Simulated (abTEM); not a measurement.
# Intensity of 001 against tilt in VSe₂

VSe₂ in the trigonal space group P3̄m1, a = 3.346 Å and c = 6.816 Å. A beam of 100 keV electrons is tilted in steps through the Bragg condition of 001 (1.0 on the axis, a tilt of 2.71 mrad), in a multislice simulation (abTEM) with the atoms at rest. It is also turned 55 mrad off the zone axis [100], so that at the Bragg condition 66 % or more of the intensity stays in the row of reflections through the direct beam and 001.

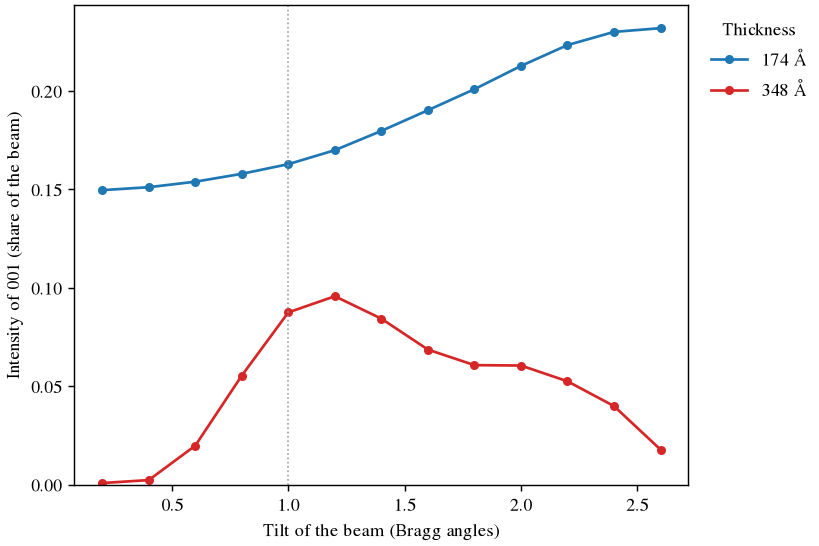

Behind 348 Å the highest value shown is 9.6 %, at 1.2 Bragg angles. With only the direct and one diffracted beam the curve would be the same on both sides of 1.0. Here it is 0.2 % at 0.4 and 6.9 % at 1.6, so other beams take part. The potential includes the change by bonding. With free atoms alone the curve for 348 Å would differ by up to 65 % of its highest value; such differences let electron diffraction measure bonding.

Run time: 26 s on 1 thread of Arm Neoverse V2, shared host (abTEM, rocking curves, VSe2).
